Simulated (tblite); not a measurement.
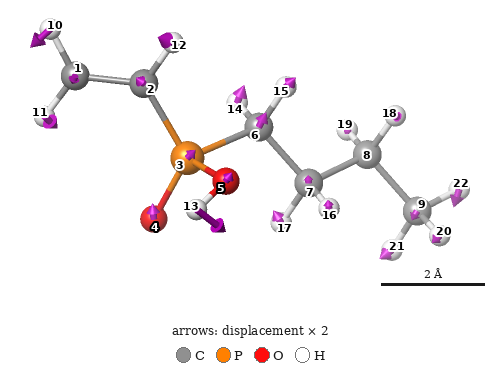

This is a relaxation of C6H13O2P. The starting structure is drawn; purple arrows show the displacements, 2 times their true length. The two geometries are superimposed by the best rigid fit.

A ball-and-stick model, seen at a tilt.

The calculation used tblite, GFN2-xTB geometry optimisation, gas phase. 

### Atoms of which element are displaced furthest, and by how much?

Hydrogen: up to 0.45 Å, against 0.17 Å for carbon.

### What did the optimiser do to the structure, and how much energy did it gain?

Over 79 geometry steps the energy falls by 5.93 kcal/mol. The atom that moves furthest after the best rigid fit is H13 (0.45 Å). By element the largest moves are H 0.45 Å, C 0.17 Å, O 0.16 Å, P 0.12 Å. Some distances before and after: C2–P3 1.747 → 1.818 Å, C1–C2 1.356 → 1.320 Å, P3–C6 1.814 → 1.836 Å, P3–O4 1.482 → 1.468 Å. Bond angles that change, for instance: C2–P3–O4 124.0° → 115.3°, P3–C6–C7 113.6° → 108.5°, C1–C2–H12 119.0° → 123.1°. Among other motions, groups turn about P3–O5 by about 30°. The run took 0.71 s on 1 thread of Arm Neoverse V1, on a shared host.
